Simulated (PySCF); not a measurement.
**C₇H₇, charge +1, SMILES `[cH+]1cccccc1`: what the electrons do**

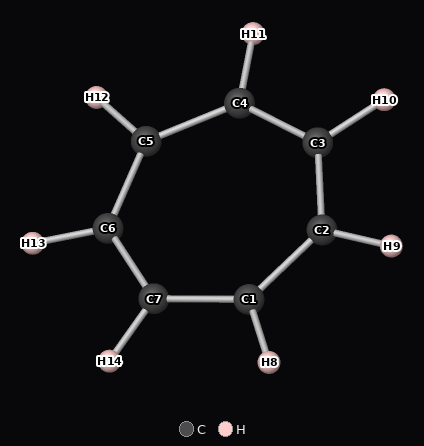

The molecule, with its atoms numbered as below. No frequency check shows the geometry to be a minimum.

Coordinates in Å:

```
C1       1.3572    0.8530    0.0000
C2       0.1792    1.5930    0.0000
C3      -1.1337    1.1333    0.0000
C4      -1.5929   -0.1797    0.0000
C5      -0.8527   -1.3574    0.0000
C6       0.5296   -1.5130    0.0000
C7       1.5131   -0.5292    0.0000
H8       2.2749    1.4299    0.0000
H9       0.3005    2.6701    0.0000
H10     -1.9002    1.8997    0.0000
H11     -2.6700   -0.3012    0.0000
H12     -1.4292   -2.2753    0.0000
H13      0.8878   -2.5360    0.0000
H14      2.5363   -0.8871    0.0000
```

Part 1: Bonding charge

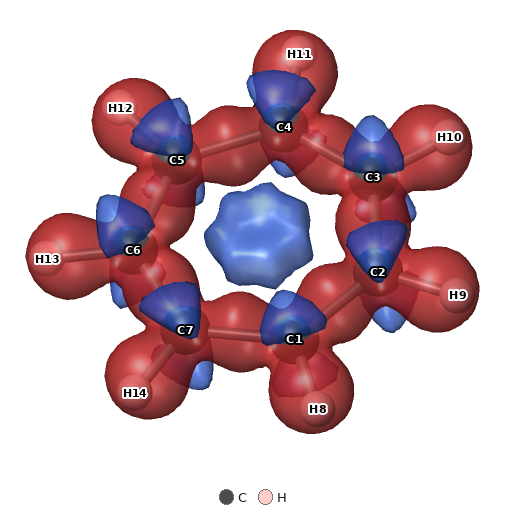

Deformation density (molecule less spherical, spin-averaged free atoms at the same positions), surfaces at ±0.1 e/Å³; red: gain, blue: loss.

Computed with PySCF, B3LYP/def2-SVP, geometry: GFN2-xTB.

Q: Describe the bonding that the map shows.

A: C1–H8, C2–H9, C3–H10, C4–H11 and 3 more like them: +0.78 e/Å³ at the bond critical point (bond length 1.08 Å, Mayer order 1.0). C4–C5, C2–C3, C3–C4, C6–C7 and 3 more like them: +0.65 e/Å³ at the bond critical point (bond length 1.39 Å, Mayer order 1.4). In all, 3.2 electrons gather in the regions of gain relative to the promolecule of neutral atoms (the regions of loss give up this much and the cation's charge besides).

Part 2: Bond critical points

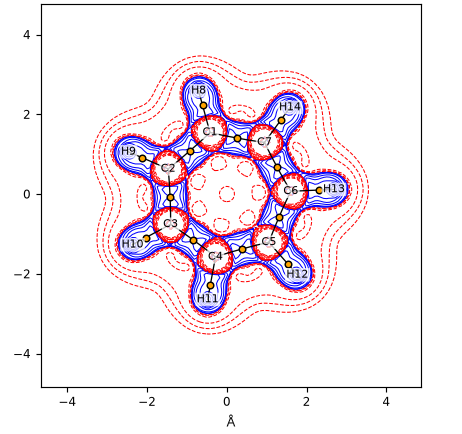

Negative Laplacian of the density (−∇²ρ) in the molecular plane (solid blue lines positive, dashed red lines negative, contours at ±0.02 to ±8 a.u.), with bond paths and bond critical points (dots).

Q: At which bond critical points in this plane is charge locally concentrated, and at which depleted?

A: Concentrated (∇²ρ < 0): C4–C5, C2–C3, C3–C4, C6–C7 and 3 more like them (−0.83 a.u.); C1–H8, C2–H9, C3–H10, C4–H11 and 3 more like them (−1.17 a.u.). At none is it depleted.

Q: Where along C1–H8 does the critical point lie?

A: 0.71 Å from C1 and 0.37 Å from H8.

Part 3: Electrostatic potential

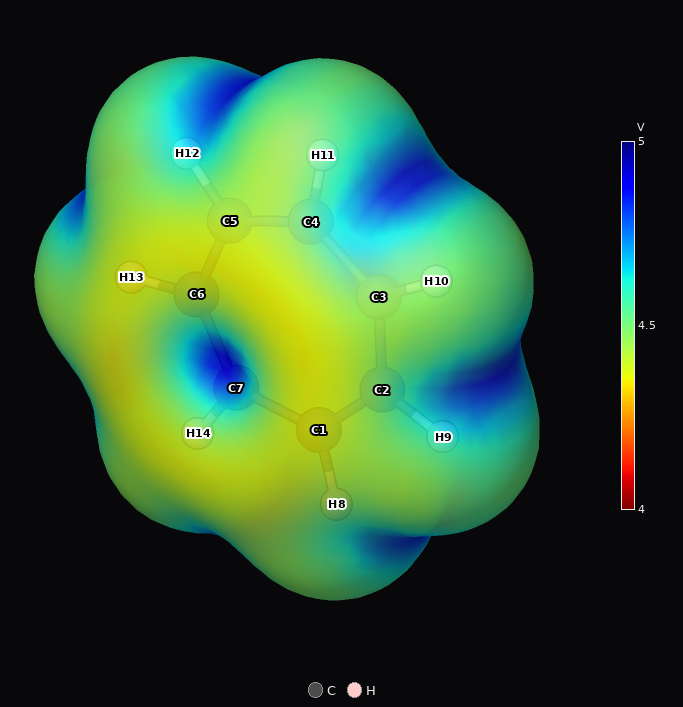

Electrostatic potential on the surface of electron density 0.001 a.u.

Q: Where are the extremes of the potential on the surface?

A: Highest: 4.89 V, near H9 (1.48 Å) and H10 (1.58 Å), and at like points elsewhere. Lowest: 4.35 V, off the C3–C4 bond (2.0 to 2.1 Å from its atoms), and at like points elsewhere. The surface is sampled at points, so like sites can differ by a few per cent and only the strongest of them is named.

The PySCF run behind this (14 atoms in its input) needed 12 s (wall time) on one thread of Intel Xeon Platinum 8488C (Sapphire Rapids). The host was shared with other jobs.
